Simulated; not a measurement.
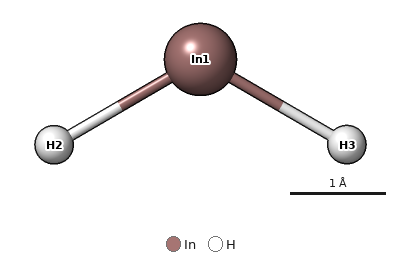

Fig. 1: The structure (ball-and-stick view, seen on its broad side; atoms are numbered from 1 in the order of the input). Sticks mark near contacts. Bond lengths as drawn: H–In 1.78 Å.

# Run report: InH$_{2}$, single-point calculation

- system: InH$_{2}$, multiplicity 2
- method: CCSD(T)/def2-TZVPP, UHF, core potentials def2-TZVPP

The geometry was optimised with B3LYP/def2-SVP.

## The input
```yaml
crystal:
  periodic: [false, false, false]
  atoms:
    - symbol: In
      position_ang: [-0.001155, -0.016343, -0.022961]
    - symbol: H
      position_ang: [0.417972, 1.565627, 0.687957]
    - symbol: H
      position_ang: [0.734383, -1.502384, 0.636104]
basis:
  gaussian:
    orbitals: def2-TZVPP
magnetization:
  spin_polarized: true
  initial_magnetization: 1
correlation:
  method: ccsd_t
  frozen_orbitals: {H: 0, In: 4}
scf:
  omitted_lower_state_checks: [cluster_reference, increment]
```

Run on 1 thread of Arm Neoverse V2, 24 GiB of memory available, shared host.

Launched with:
```bash
dft run run.yaml --threads 1 --pin off --max-ram 3480MiB --events-out events.jsonl --progress --plain --runs-dir runs
```

## What the program printed
```
Functional definition: HF
  name "HF"
  exchange = exact_x
  correlation = 0
these checks for a lower state are left out or cut short: cluster_reference, increment
629 factors; integrals over basis functions are off by at most 8.1e-4 eV
mean field evaluation 1: about -5178.3480 eV, gradient 6.7e0 eV
mean field evaluation 2: about -5178.3503 eV, gradient 6.6e0 eV
mean field evaluation 4: about -5178.9838 eV, gradient 1.3e0 eV
mean field evaluation 8: about -5179.0199 eV, gradient 3.7e-3 eV
mean field -5179.01985323 eV, -190.3254691405 hartree, gradient 2.9e-6 eV, S^2 0.759567; 0 other end points of the search recorded, 0 dependent functions left out
4 core orbitals not correlated: weight in the atoms' cores, before any rotation towards them, 1.000 or more for the frozen orbitals, at most 0.000 for the correlated occupied ones
reference -5179.01985323 eV, -190.3254691405 hartree; 8, 7 occupied and 66, 67 virtual orbitals, 629 factors
second order -7.50886021 eV of doubles, -0.00000000 eV of singles
cycle   1  -7.49816886 eV  change    1.1e-2 eV  update   7.7e-2
cycle   2  -7.75209906 eV  change   -2.5e-1 eV  update   2.7e-2
cycle   3  -7.78958895 eV  change   -3.7e-2 eV  update   1.3e-2
cycle   4  -7.78731534 eV  change    2.3e-3 eV  update   4.4e-3
cycle   5  -7.78784653 eV  change   -5.3e-4 eV  update   1.5e-3
cycle   6  -7.78800628 eV  change   -1.6e-4 eV  update   6.0e-4
cycle   7  -7.78808570 eV  change   -7.9e-5 eV  update   2.0e-4
cycle   8  -7.78810722 eV  change   -2.2e-5 eV  update   6.9e-5
cycle   9  -7.78809465 eV  change    1.3e-5 eV  update   2.8e-5
cycle  10  -7.78809042 eV  change    4.2e-6 eV  update   9.8e-6
perturbative correction -0.18805861 eV, -0.0069110265 hartree
Total energy: -5186.99600226 eV, -190.6185872110 hartree
Checks for a lower state left out: cluster_reference, increment
```

## Results in brief

| quantity | value |
| --- | --- |
| outcome | converged |
| total energy | −190.618587 hartree |
| SCF energy | −190.325469 hartree |
| MP2 energy | −190.601415 hartree |
| CCSD energy | −190.611676 hartree |
| correlation energy | −0.293118 hartree |
| (T) correction | −0.006911 hartree |
| basis functions | 78 |
| T1 diagnostic | 0.019 |
| ⟨S²⟩ | 0.760 |
| SCF solution under orbital rotations | stable |
| wall time | 3.6 s |
| peak memory | 0.32 GiB |
